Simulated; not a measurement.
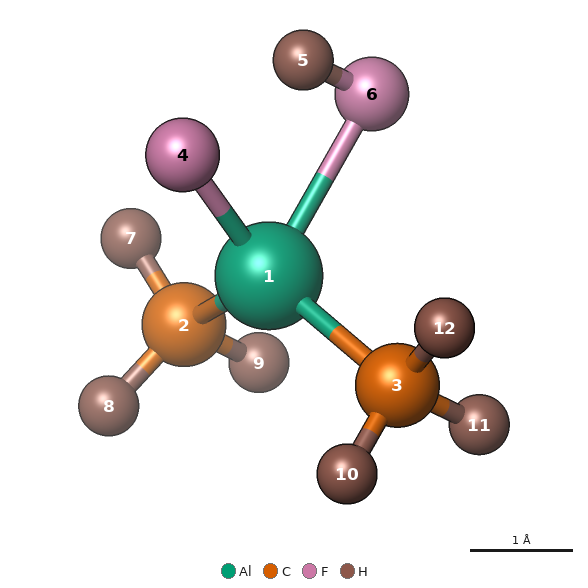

Orthographic view. Atoms fade into the background with distance from the viewer. The computed structure is the end point of a PBE0-D4/def2-TZVP optimisation.

Write a Z-matrix (Å, degrees) in the order of the atom numbers, with these reference atoms: 2 to 1; 3 to 1, 2; 4 to 1, 3, 2; 5 to 4, 1, 3; 6 to 5, 4, 1; 7 to 2, 1, 4; 8 to 2, 7, 1; 9 to 2, 7, 8; 10 to 3, 1, 4; 11 to 3, 10, 1; 12 to 3, 11, 10.

```
Al 
C    1   1.942
C    1   1.942   2   126.5
F    1   1.721   3   115.0   2   157.7
H    4   1.665   1    78.9   3    99.8
F    5   0.958   4   124.8   1     0.0
H    2   1.093   1   112.2   4    33.2
H    2   1.095   7   107.2   1   122.2
H    2   1.094   7   107.8   8   114.6
H    3   1.095   1   111.0   4    87.0
H    3   1.094  10   106.7   1  -121.8
H    3   1.093  11   107.8  10   114.9
```

Timing: the PBE0-D4/def2-TZVP run behind this (12 atoms in its input) needed 68 s of wall time on 8 threads of Arm Neoverse V1. The host was shared, and the program was a development build.
